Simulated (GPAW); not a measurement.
# Deformation density of monolayer TaSeS

Monolayer TaSeS (TaS₂ with one face made of Se), with a = 3.409 Å in the plane. The map shows the electron density less that of free, spherical, neutral atoms set at the same places, in a plane through a Ta atom and its nearest S neighbour. It comes from a PBE density from GPAW (a 600 eV cutoff and 9 × 9 × 1 k-points). The cell and the atoms were relaxed with PBE first. The run is spin-polarised and started ferromagnetic. Red marks more electrons than in the free atoms, blue fewer; grey discs hide the 0.65 Å about each nucleus in or near the plane.

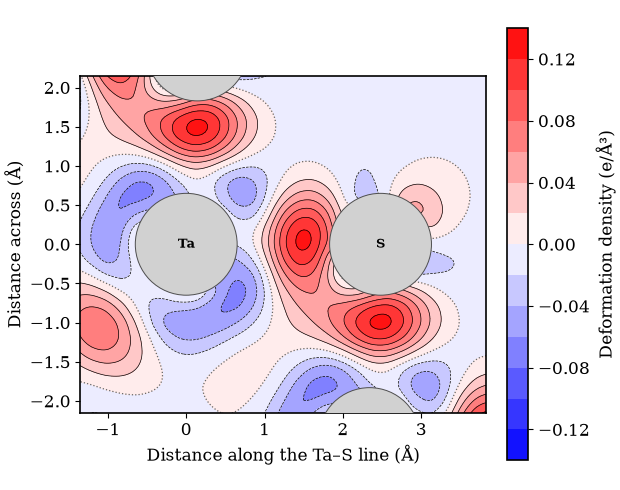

Ta and S are 2.48 Å apart. Along the line between them the deformation density peaks 0.99 Å from S, at 0.136 e/Å³; halfway it is 0.099 e/Å³. Such a ridge between two nuclei is what a covalent bond looks like: electrons are shared there. Counted over the region closer to an atom than to any other, the charges are S −0.16 e, Se −0.10 e and Ta +0.26 e (positive where electrons were lost). Charges counted in this way are much smaller than oxidation numbers.

Values given without a source come from calculations.

The run (GPAW, SCF and density, PBE, spin-polarised, TaSeS, 3 atoms, k-mesh 9×9×1, cutoff 600 eV) took 15 s on 4 MPI ranks of Intel Xeon Platinum 8375C at 2.90GHz (Ice Lake), shared host.
